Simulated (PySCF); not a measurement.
# SbCl2F (SMILES [F][Sb]([Cl])[Cl]): levels of theory compared

Aim: a comparison of 6 runs (HF/STO-3G, HF/3-21G, HF/def2-TZVP, M06-2X/def2-SVP, PBE0/def2-SVP, CCSD(T)/def2-SVP) of SbCl2F. 

The calculation is run with PySCF 2.14.0.

### Step 1. Starting point

The species is SbCl2F (4 atoms), meant as a singlet with charge 0. As SMILES, `[F][Sb]([Cl])[Cl]`. The shape is that of a PBE0-D4/def2-TZVP optimisation.

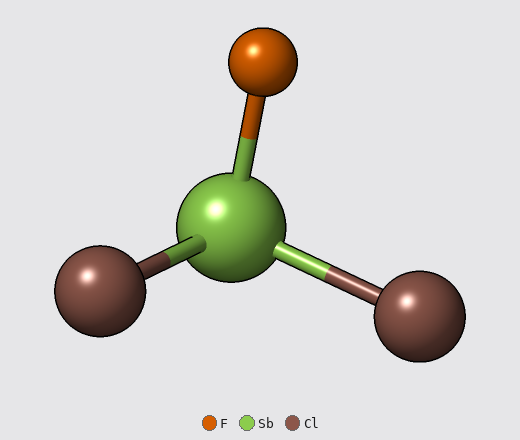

Viewed from a chosen angle; fluorine orange, antimony green, chlorine brown.

### Step 2. Energy and forces at HF/STO-3G (run 1)

Contents of input.py:

```python
from pyscf import gto, scf

system = gto.Mole()
system.atom = [
    ('F', (-1.142100, -0.596000, 1.120700)),
    ('Sb', (0.122200, 0.662200, 0.470900)),
    ('Cl', (1.812500, -0.888000, 0.077500)),
    ('Cl', (-0.737100, 0.761500, -1.689300)),
]
system.spin = 0
system.basis = 'sto-3g'
system.verbose = 3
system.max_memory = 1860
system.charge = 0
system.build()

mf = scf.RHF(system)
mf.conv_tol = 1e-10
mf.kernel()
if not mf.converged:
    mf = mf.newton().run(mf.mo_coeff, mf.mo_occ)

e_tot = mf.e_tot
print(f'total energy: {e_tot:.8f} hartree')
grad = mf.nuc_grad_method().kernel()
mf.analyze()
```

The run is started by

```console
OMP_NUM_THREADS=1 python input.py
```

Standard output:

```text
converged SCF energy = -7258.65720152275
total energy: -7258.65720152 hartree
--------------- RHF gradients ---------------
         x                y                z
0 F    -0.0049151051    -0.0001121166     0.0069878832
1 Sb     0.0040528416    -0.0129389418    -0.0179625703
2 Cl    -0.0028732659     0.0086610284     0.0031896091
3 Cl     0.0037355294     0.0043900300     0.0077850780
----------------------------------------------
**** MO energy ****
MO #1   energy= -1073.99400559061  occ= 2
MO #2   energy= -161.398140678835  occ= 2
MO #3   energy= -153.04381895809   occ= 2
MO #4   energy= -153.043746724062  occ= 2
MO #5   energy= -153.043330786317  occ= 2
MO #6   energy= -103.658050130432  occ= 2
MO #7   energy= -103.658036124573  occ= 2
MO #8   energy= -31.7273955379808  occ= 2
MO #9   energy= -28.6911076997344  occ= 2
MO #10  energy= -28.6907161313434  occ= 2
MO #11  energy= -28.6885920862097  occ= 2
MO #12  energy= -25.8950545644506  occ= 2
MO #13  energy= -20.033547808747   occ= 2
MO #14  energy= -20.0335122271005  occ= 2
MO #15  energy= -20.031658570291   occ= 2
MO #16  energy= -20.0313236561031  occ= 2
MO #17  energy= -20.0308839288438  occ= 2
MO #18  energy= -10.3517901746499  occ= 2
MO #19  energy= -10.351491679561   occ= 2
MO #20  energy= -7.79544730459514  occ= 2
MO #21  energy= -7.79508977440728  occ= 2
MO #22  energy= -7.78998633867303  occ= 2
MO #23  energy= -7.7899243697396   occ= 2
MO #24  energy= -7.78976063275742  occ= 2
MO #25  energy= -7.78974927229153  occ= 2
MO #26  energy= -5.55022707677735  occ= 2
MO #27  energy= -4.24996350899364  occ= 2
MO #28  energy= -4.24823058419217  occ= 2
MO #29  energy= -4.23850981487671  occ= 2
MO #30  energy= -1.49522010564026  occ= 2
MO #31  energy= -1.40639303713983  occ= 2
MO #32  energy= -1.4007350417215   occ= 2
MO #33  energy= -1.39577540465245  occ= 2
MO #34  energy= -1.39106145260725  occ= 2
MO #35  energy= -1.38117158436137  occ= 2
MO #36  energy= -1.03071898179411  occ= 2
MO #37  energy= -1.00370210745117  occ= 2
MO #38  energy= -0.619779899921078 occ= 2
MO #39  energy= -0.518854630398834 occ= 2
MO #40  energy= -0.516258431973191 occ= 2
MO #41  energy= -0.485300468426691 occ= 2
MO #42  energy= -0.444340396577467 occ= 2
MO #43  energy= -0.433201562905643 occ= 2
MO #44  energy= -0.411310295372498 occ= 2
MO #45  energy= -0.407052769972433 occ= 2
MO #46  energy= -0.399461360664109 occ= 2
MO #47  energy= -0.306298963180185 occ= 2
MO #48  energy= 0.184760763874123  occ= 0
MO #49  energy= 0.195339342914959  occ= 0
MO #50  energy= 0.301418568163558  occ= 0
 ** Mulliken atomic charges  **
charge of    0F =     -0.24601
charge of    1Sb =      0.89941
charge of    2Cl =     -0.32671
charge of    3Cl =     -0.32670
Dipole moment(X, Y, Z, Debye): -0.61741,  1.70998,  2.48700
```

It took 6.3 s on 1 thread of Intel Xeon at 2.70GHz, shared host; peak memory 0.12 GiB.

### Step 3. Energy and forces at HF/3-21G (run 2)

Contents of calc.py:

```python
from pyscf import gto

mol = gto.Mole()
mol.atom = '''
F   -1.142100  -0.596000   1.120700
Sb   0.122200   0.662200   0.470900
Cl   1.812500  -0.888000   0.077500
Cl  -0.737100   0.761500  -1.689300
'''
mol.basis = '3-21g'
mol.charge = 0
mol.spin = 0
mol.max_memory = 1860
mol.verbose = 4
mol.build()

mf = mol.RHF()
mf.conv_tol = 1e-10
mf.kernel()
if not mf.converged:
    mf = mf.newton().run(mf.mo_coeff, mf.mo_occ)

energy = mf.e_tot
print('Final energy', energy)
grad = mf.nuc_grad_method().kernel()
mf.analyze()
```

The run is started by

```console
OMP_NUM_THREADS=1 python calc.py
```

Standard output:

```text
PySCF version 2.14.0

[... 59 lines left out ...]
Final energy -7299.259634178501
[... 21 lines left out ...]
MO #3   energy= -152.935610237933  occ= 2
[... 8 lines left out ...]
MO #12  energy= -26.1425396160496  occ= 2
[... 8 lines left out ...]
MO #21  energy= -7.98141285254666  occ= 2
[... 8 lines left out ...]
MO #30  energy= -1.87906064879618  occ= 2
[... 8 lines left out ...]
MO #39  energy= -0.639411110204733 occ= 2
[... 8 lines left out ...]
MO #48  energy= 0.031640407009965  occ= 0
[... 8 lines left out ...]
MO #57  energy= 0.77924943464477   occ= 0
[... 8 lines left out ...]
MO #66  energy= 3.69991805762216   occ= 0
[... 73 lines left out ...]
Dipole moment(X, Y, Z, Debye):  0.44102,  3.53394,  2.66227
```

Run time: 4.5 s. Hardware: 1 thread of Intel Xeon at 2.70GHz, shared host; peak memory 0.14 GiB.

Run 3 isn't shown in full; the table further down has it.

### Step 4. Energy and gradient at M06-2X/def2-SVP (core potential) (run 4)

Contents of job.py:

```python
import pyscf.grad
from pyscf import gto, dft

mol = gto.Mole()
mol.atom = '''
F   -1.142100  -0.596000   1.120700
Sb   0.122200   0.662200   0.470900
Cl   1.812500  -0.888000   0.077500
Cl  -0.737100   0.761500  -1.689300
'''
mol.charge = 0
mol.basis = 'def2-svp'
mol.ecp = {'Sb': 'def2-svp'}
mol.max_memory = 1860
mol.verbose = 4
mol.build()

mf = dft.RKS(mol, xc='m06-2x')
mf.conv_tol = 1e-10
mf.grids.level = 5
mf.kernel()
if not mf.converged:
    mf = mf.newton().run(mf.mo_coeff, mf.mo_occ)

etot = mf.e_tot
print('E(%s) = %.9f' % ('M06-2X', etot))
grad = mf.Gradients().kernel()
dip = mf.dip_moment()
pop, q = mf.mulliken_pop()
```

The run is started by

```console
OMP_NUM_THREADS=1 python job.py
```

Standard output:

```text
PySCF version 2.14.0

[... 77 lines left out ...]
converged SCF energy = -1260.08114163959
[... 12 lines left out ...]
Dipole moment(X, Y, Z, Debye):  0.83813,  2.80045,  1.40438
[... 81 lines left out ...]
charge of    3Cl =     -0.31926
```

It took 35 s on 1 thread of Intel Xeon at 2.70GHz, shared host; peak memory 0.74 GiB.

Run 5 isn't shown in full; the table further down has it.

### Step 5. The energy at CCSD(T)/def2-SVP (core potential) (run 6)

Contents of input.py:

```python
from pyscf import gto, cc

mol = gto.Mole()
mol.atom = [
    ('F', (-1.142100, -0.596000, 1.120700)),
    ('Sb', (0.122200, 0.662200, 0.470900)),
    ('Cl', (1.812500, -0.888000, 0.077500)),
    ('Cl', (-0.737100, 0.761500, -1.689300)),
]
mol.ecp = {'Sb': 'def2-svp'}
mol.basis = 'def2-svp'
mol.verbose = 4
mol.max_memory = 1860
mol.spin = 0
mol.build()

hf = mol.RHF()
hf.conv_tol = 1e-10
hf.kernel()
if not hf.converged:
    hf = hf.newton().run(hf.mo_coeff, hf.mo_occ)

mycc = cc.CCSD(hf, frozen=15)
mycc.kernel()
e_t = mycc.ccsd_t()
energy = mycc.e_tot + e_t
print('Final energy', energy)
dip = hf.dip_moment()
pop, q = hf.mulliken_pop()
```

The run is started by

```console
OMP_NUM_THREADS=1 python input.py
```

Standard output:

```text
PySCF version 2.14.0

[... 60 lines left out ...]
converged SCF energy = -1257.41473534705
[... 12 lines left out ...]
Init t2, MP2 energy = -1257.97297042766  E_corr(MP2) -0.558235080608239
[... 12 lines left out ...]
CCSD converged
[... 2 lines left out ...]
Final energy -1258.0156305669855
Dipole moment(X, Y, Z, Debye):  1.01728,  3.10523,  1.43039
[... 81 lines left out ...]
charge of    3Cl =     -0.36748
```

It took 18 s on 1 thread of Intel Xeon at 2.70GHz, shared host; peak memory 0.3 GiB.

### Step 6. The series

| run | level | core potential | integration grid | energy (Eh) | dipole moment (D) of the reference | HOMO energy (eV) | LUMO energy (eV) | wall time |
| --- | --- | --- | --- | --- | --- | --- | --- | --- |
| 1 | HF/STO-3G | – | – | -7258.657202 | 3.08 | -8.33 | 5.03 | 6.3 s |
| 2 | HF/3-21G | – | – | -7299.259634 | 4.45 | -11.42 | 0.86 | 4.5 s |
| 3 | HF/def2-TZVP (core potential) | def2-svp | – | -1257.884308 | 3.28 | -11.41 | 1.10 | 55 s |
| 4 | M06-2X/def2-SVP (core potential) | def2-svp | 5 | -1260.081142 | 3.24 | -9.80 | -0.75 | 35 s |
| 5 | PBE0/def2-SVP (core potential) | def2-svp | 5 | -1259.831972 | 3.12 | -8.63 | -1.72 | 19 s |
| 6 | CCSD(T)/def2-SVP (core potential) | def2-svp | – | -1258.015631 | 3.57 | -11.28 | 1.40 | 18 s |

### Step 7. Summary of results

```
                                           quantity           value
                                run 6: total energy  -1258.01563 Eh
        run 6: dipole moment (Hartree–Fock density)          3.57 D
         run 6: HOMO energy (Hartree–Fock orbitals)       -11.28 eV
         run 6: LUMO energy (Hartree–Fock orbitals)         1.40 eV
       run 6: HOMO–LUMO gap (Hartree–Fock orbitals)        12.68 eV
run 6: correlation energy (15 core orbitals frozen)      -600.9 mEh
                              run 6: (T) correction      -13.41 mEh
                               run 6: T1 diagnostic           0.012
```

What this shows: Over runs 1, 2, 3, 4, 5 the dipole moment (its size) runs from 3.08 D (HF/STO-3G) to 4.45 D (HF/3-21G). Over runs 1, 2, 3, 4, 5 the HOMO–LUMO gap runs from 6.91 eV (PBE0/def2-SVP) to 13.36 eV (HF/STO-3G). The two ends differ in method and basis and core potential. Totals of different functionals can't be ranked against each other. Some runs of one species differ in core potentials or relativity; totals across that change don't compare. In run 1 the basis is minimal, so the values are rough. In runs 1, 2 relativity is left out where basis or elements ask for it. All runs together took 2.3 min, the longest 55 s.
